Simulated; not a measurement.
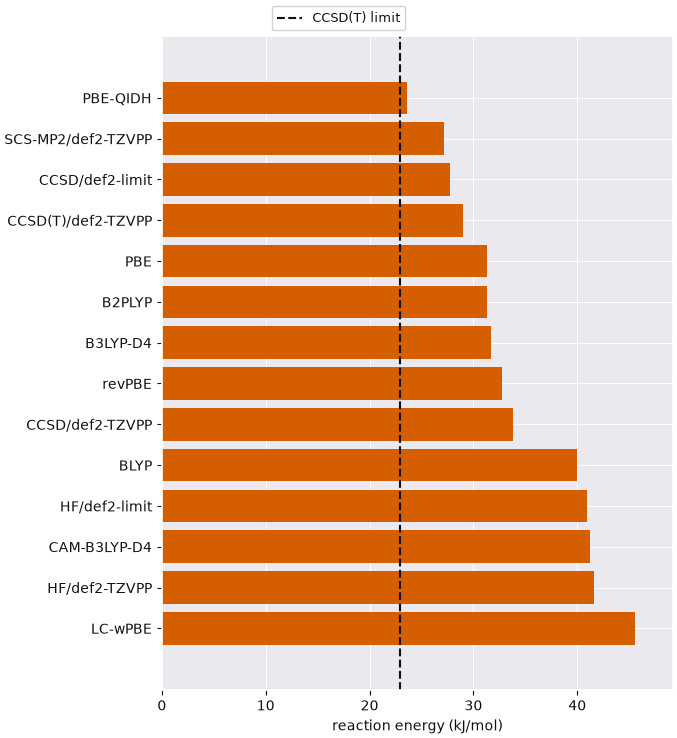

Electronic reaction energy of NbClF₄ ([F][Nb]([F])([F])([F])[Cl]) + HCl (Cl) → NbCl₂F₃ ([F][Nb]([F])([F])([Cl])[Cl]) + HF (F) (SMILES in brackets) at several levels (functionals in def2-TZVPP unless a basis is named), isolated molecules at PBE0-D4 triple-zeta geometries, minima by their frequencies, no zero-point or thermal terms. The line is frozen-core CCSD(T) at the basis limit (MP2 extrapolated from triple and quadruple zeta, plus CCSD(T) less MP2 in a smaller set). PBE-QIDH and B2PLYP hold a correlation term that converges slowly with the basis, so part of the distance to the limit is basis error. No dispersion term is added to PBE-QIDH, PBE, B2PLYP, revPBE, BLYP and LC-wPBE. The distance of SCS-MP2/def2-TZVPP, CCSD(T)/def2-TZVPP and CCSD/def2-TZVPP to the limit includes basis error. Core potentials past Kr. The limit lies 6.1 kJ/mol from CCSD(T)/def2-TZVPP, so the line itself is uncertain by a part of that.

What range do the values span, the line included?

Answer. From 22.9 kJ/mol (CCSD(T) limit) to 45.6 kJ/mol (LC-wPBE).

Which level comes closest to the line (CCSD(T) limit), and which misses most?

Answer. Closest PBE-QIDH (23.6 kJ/mol), against 22.9 kJ/mol; farthest LC-wPBE (45.6 kJ/mol).

Known limits of this run: outer-core shells are correlated without core-valence functions, which makes the correlated values less sure.
